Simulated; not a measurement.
```xyz
11

N    -0.5933    0.9186    1.4391
C    -0.8940    0.6366    0.0457
Ge    0.0624   -0.9774   -0.6250
F    -0.1405   -2.1154    0.7269
S     2.2401   -0.4417   -0.7402
H     0.4045    1.1367    1.5579
H    -0.7650    0.0810    2.0111
H    -1.9822    0.4558   -0.0834
H    -0.6391    1.5062   -0.5947
H    -0.3936   -1.7943   -1.8715
H     2.6307   -1.7087   -1.0539
```

The calculation used RKS PBE/def2-SVP.

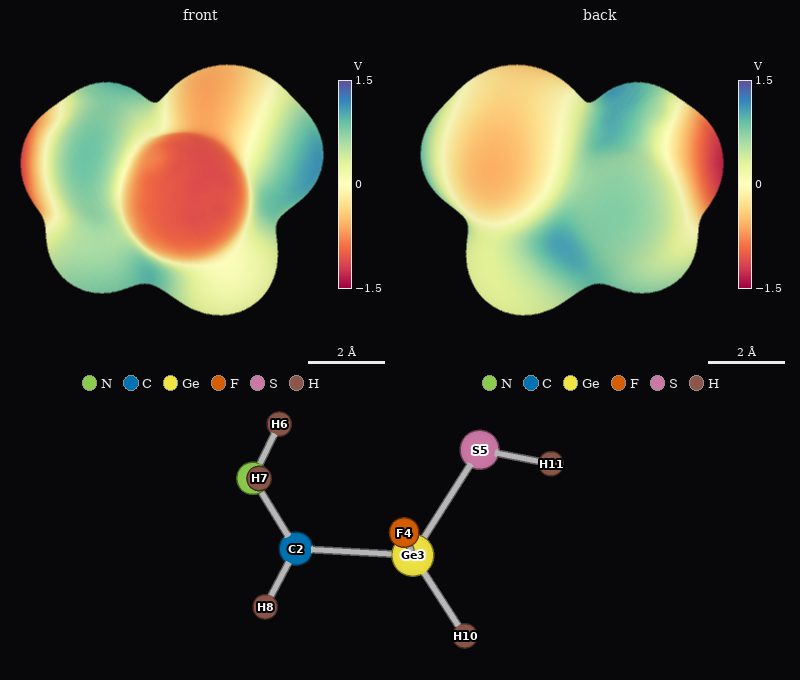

CH₆FGeNS. The electrostatic potential painted on the density surface at 0.001 e/bohr³, seen from the front and from behind; red is negative and blue positive. The bare structure is drawn below in the same view.

> Which sites attract a positive test charge, and which a negative one?

A positive charge is drawn to the negative regions and a negative charge to the positive ones. The most negative region (about −1.3 V, or −30 kcal/mol for a unit charge) lies over N1, the most positive (about +1.1 V, or +25 kcal/mol for a unit charge) over Ge3, H6 and H11. N1 is a likely acceptor of a hydrogen bond.

Time and hardware: the PBE/def2-SVP relaxation behind this (11 atoms in its input) needed 44 s on 2 threads of Intel Xeon Platinum 8175M (Skylake/Cascade Lake), with a peak memory of 0.2 GiB. The host was shared, so the time is rough. The program was a development build.
